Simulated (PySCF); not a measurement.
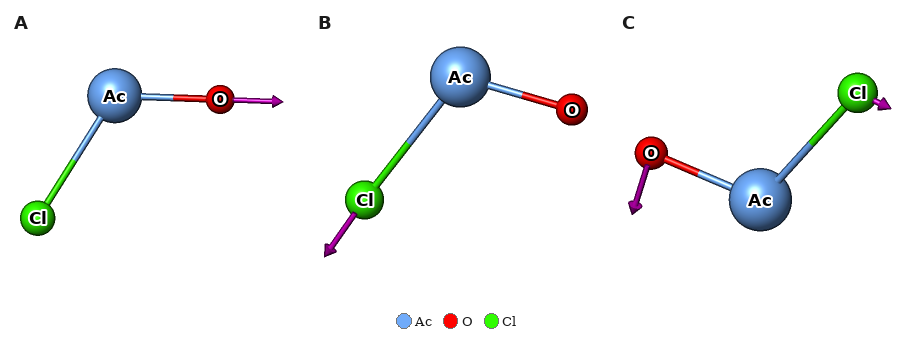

3 normal modes of one molecule or complex, as arrows. The species is neutral and a spin singlet. Harmonic vibrations computed with RKS-based B3LYP, Ac Stuttgart RSC 1997 with ECP60, O def2-SVP, Cl def2-SVP; scalar-relativistic core potentials; density fitting (PySCF 2.14.0) at a stationary point of the same level.

Question: Match the panels to the wavenumbers 111 cm⁻¹, 282 cm⁻¹, 759 cm⁻¹.

Answer: A: 759 cm⁻¹, Ac–O stretching
B: 282 cm⁻¹, Ac–Cl stretching
C: 111 cm⁻¹, Cl–Ac–O bending

The search tried a few shapes and spins; others may lie lower.

Cost: the PySCF run behind this (3 atoms in its input) took 59 s (wall time) on 4 threads (processor not recorded).
